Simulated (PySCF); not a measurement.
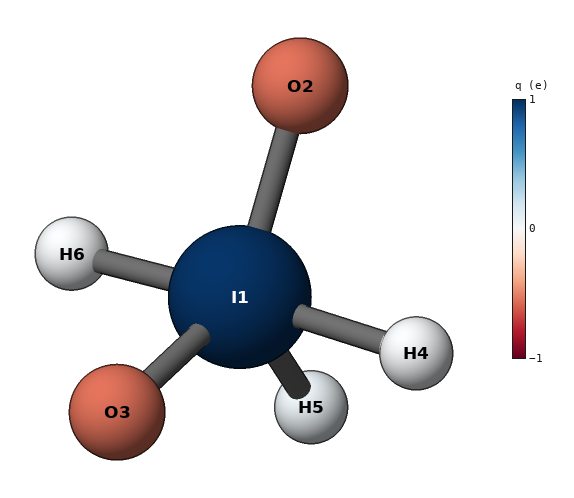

Atoms are coloured by their Mulliken charges. Computed geometry: PBE0/def2-TZVP with core potentials optimisation. Method: RKS-based PBE0, I def2-TZVP with ECP28, O def2-TZVP, H def2-TZVP; scalar-relativistic core potentials; density fitting (PySCF 2.14.0).

### Which atom carries the highest charge (most positive or least negative)?

I1 (0.98 e).

### And the lowest?

O2, O3 (−0.55 e).

List the Mulliken charges.

```json
{"atom": "I1", "value (e)": "0.98"}
{"atom": "O2", "value (e)": "−0.55"}
{"atom": "O3", "value (e)": "−0.55"}
{"atom": "H4", "value (e)": "0.03"}
{"atom": "H5", "value (e)": "0.07"}
{"atom": "H6", "value (e)": "0.03"}
```

Mulliken values depend strongly on the basis set and can even reverse the polarity of a bond.

Cost: the PySCF run behind this (6 atoms in its input) took 45 s of wall time on 4 threads (processor not recorded).
